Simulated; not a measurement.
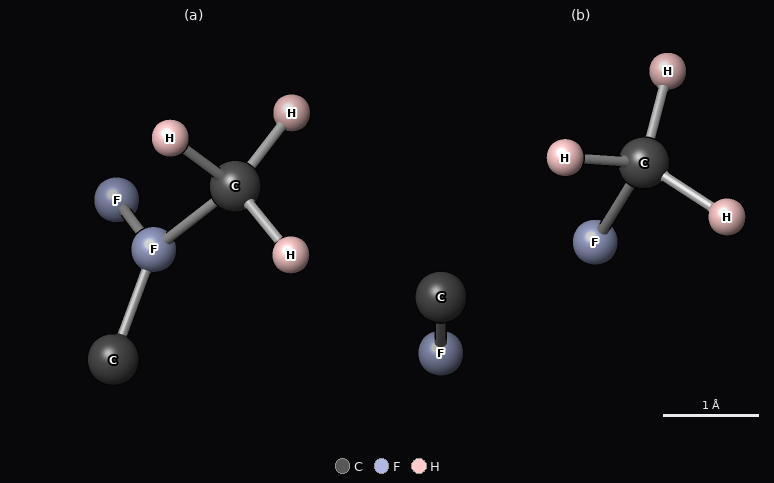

The structure of C₂H₃F₂ (charge +1) before (left) and after (right) a relaxation, at one scale.

Style: ball-and-stick. Shown from a free direction.



Method: RKS PBE-D4/def2-SVP. Settings: force threshold 0.03 eV/Å; at most 250 steps.

### Summarise the run.

The energy falls by 16.267 eV in 32 accepted moves (36 points after the start). Largest force component: 28 eV/Å at the start, 0.0029 eV/Å at the end. The line search rejected the trial steps at points 16, 30, 32, 35 of the run, counted from 0. The forces were under the threshold at step 31 (counted from 0), but the run went on from there. The atom that moves furthest after the best rigid fit is an F atom (1.88 Å). Largest moves by element: F 1.88 Å, C 0.93 Å, H 0.66 Å. Near-neighbour distances that change, for instance: C–F 1.438 → 3.658 Å, F–F 1.200 → 2.256 Å, C–F 2.320 → 1.511 Å, C–F 2.054 → 1.725 Å. New bonds form: C–F (2.32 → 1.51 Å). Bonds break: C–F (1.44 → 3.66 Å), F–F (1.20 → 2.26 Å). Bond angles that change, for instance: H–C–H 107.4° → 114.0°, H–C–H 107.5° → 114.0°. The run took 36 s on 2 threads of Arm Neoverse V1 (shared host).
